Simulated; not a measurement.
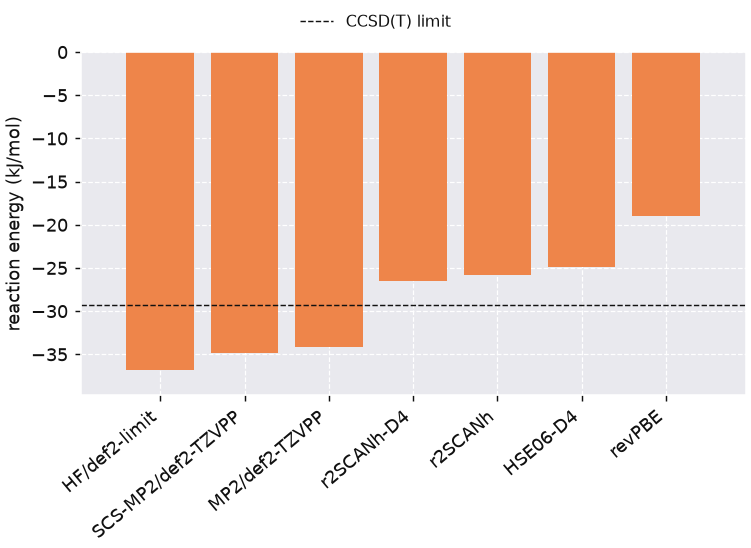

Electronic reaction energy of CH₅FGe (F[CH2][GeH3]) + CH₅N (CN) → CH₇GeN (C[NH][GeH3]) + CH₃F (CF) (SMILES in brackets) at several levels (functionals in def2-TZVPP unless a basis is named), isolated molecules at PBE0-D4 triple-zeta geometries, minima by their frequencies, no zero-point or thermal terms. The line is frozen-core CCSD(T) at the basis limit (MP2 extrapolated from triple and quadruple zeta, plus CCSD(T) less MP2 in a smaller set). No dispersion term is added to r2SCANh and revPBE. The distance of SCS-MP2/def2-TZVPP and MP2/def2-TZVPP to the limit includes basis error.

What range do the values span, the line included?

From −36.8 kJ/mol (HF/def2-limit) to −19.0 kJ/mol (revPBE).

Give the values.

```csv
level,kJ/mol,less CCSD(T) limit
HF/def2-limit,−36.8,−7.5
SCS-MP2/def2-TZVPP,−34.9,−5.6
MP2/def2-TZVPP,−34.1,−4.8
r2SCANh-D4,−26.5,2.8
r2SCANh,−25.8,3.4
HSE06-D4,−24.9,4.4
revPBE,−19.0,10.3
CCSD(T) limit,−29.3,0.0
```

Known limits of this run: no scalar relativity up to krypton; outer-core shells are correlated without core-valence functions, which makes the correlated values less sure.
